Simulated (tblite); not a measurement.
Run report: C₂F₄, frequency calculation

C₂F₄ (tetrafluoroethene), computed with GFN2-xTB harmonic vibrations, gas phase (tblite 0.8.0).

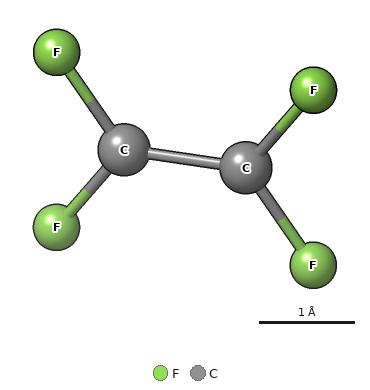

Figure 1. The structure (ball-and-stick view, seen at a tilt). Bond lengths as drawn: C–C 1.33 Å and C–F 1.32 Å.

## Input file
```
{"job": {"kind": "ir", "xc": "GFN2-xTB", "basis": "xTB"}, "charge": 0, "multiplicity": 1}
F     -1.363309    -0.006392     1.134386
C     -0.662680    -0.022272     0.015335
F     -1.432531    -0.089391    -1.055204
C      0.664536     0.023711    -0.029532
F      1.365108     0.007760    -1.148571
F      1.435122     0.090565     1.040438
```

The first line tells a small driver script what to run in tblite; the rest is the geometry in Å.

Launch command:
```bash
OMP_NUM_THREADS=1 python <driver script> task.json out
```

## Output
```
mode    cm-1     km/mol
  1     169.1      8.46
  2     185.8      0.00
  3     352.2      0.00
  4     395.8      0.00
  5     414.4     48.22
  6     481.2     12.02
  7     506.1      0.00
  8     769.3      0.00
  9    1125.0    444.23
 10    1223.8      0.00
 11    1250.4    451.32
 12    1821.7      0.00
ZPE 52.006  H(298)-E 69.170  G(298)-E -21.984 kJ/mol  S 305.73 J/(mol K)
```

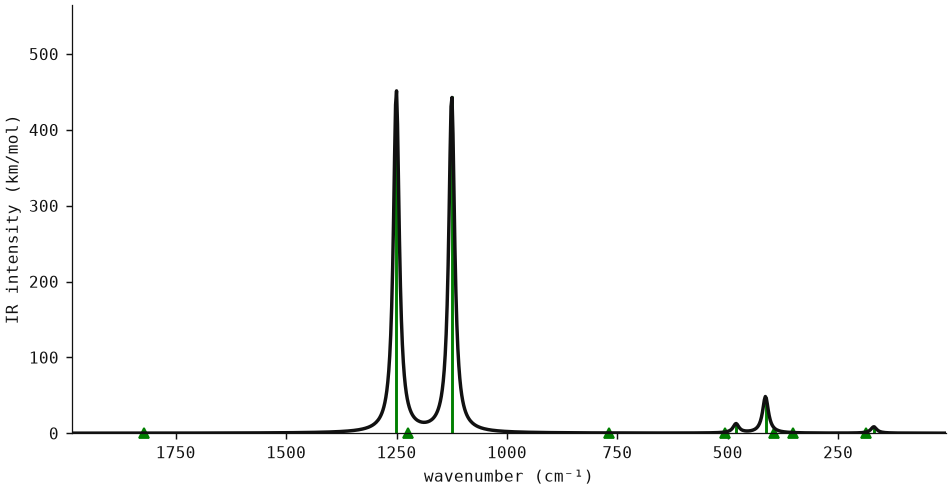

Figure 2. Harmonic infrared spectrum, unscaled: sticks (degenerate modes added up, dark ones marked on the axis) with a Lorentzian envelope of 16 cm⁻¹ full width, scaled to the tallest stick. 12 modes from 169 to 1822 cm⁻¹, none imaginary. The strongest line is at 1250 cm⁻¹ (451 km/mol). All modes, in cm⁻¹ (km/mol): 169 (8.5), 186 (0.0), 352 (0.0), 396 (0.0), 414 (48), 481 (12.0), 506 (0.0), 769 (0.0), 1125 (444), 1224 (0.0), 1250 (451), 1822 (0.0).

## Results in brief

```tsv
quantity	value
outcome	converged
total energy	−630.1410 eV
zero-point energy	12.4300 kcal/mol
hardware	1 CPU thread, shared host
peak memory	0.19 GiB
```

Timing: the GFN2-xTB harmonic vibrations run behind this (6 atoms in its input) needed 0.09 s of wall time on one thread of Arm Neoverse V2. The machine was shared with other jobs.
